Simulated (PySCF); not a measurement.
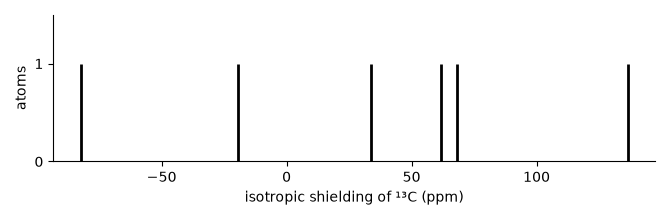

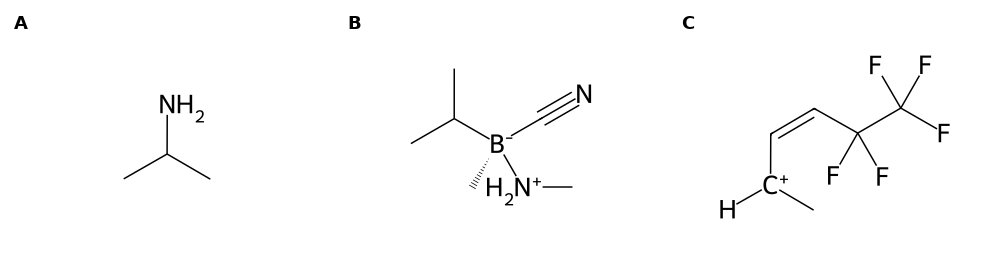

The sticks are computed shieldings of one of the molecules, for one fixed geometry (PBE0-D3(BJ)/def2-SVP) with near-equal lines merged to their mean. Low shielding means a high chemical shift. Method: GIAO PBE0/pcSseg-1 NMR shielding, non-relativistic, IEF-PCM tetrahydrofuran (PySCF 2.14.0).

Question: Which molecule gives this pattern?

Answer: C, `C[CH+]/C=C\C(F)(F)C(F)(F)F`. Its 6 C atoms give lines at −82.4, −19.4, 33.9, 61.8, 68.3, 136.4 ppm.

Run times: 3 timed runs behind this (PBE0/pcSseg-1 NMR shielding; inputs of 13 to 24 atoms) took 18 s to 1.9 min of wall time each, on one thread (processor not recorded).
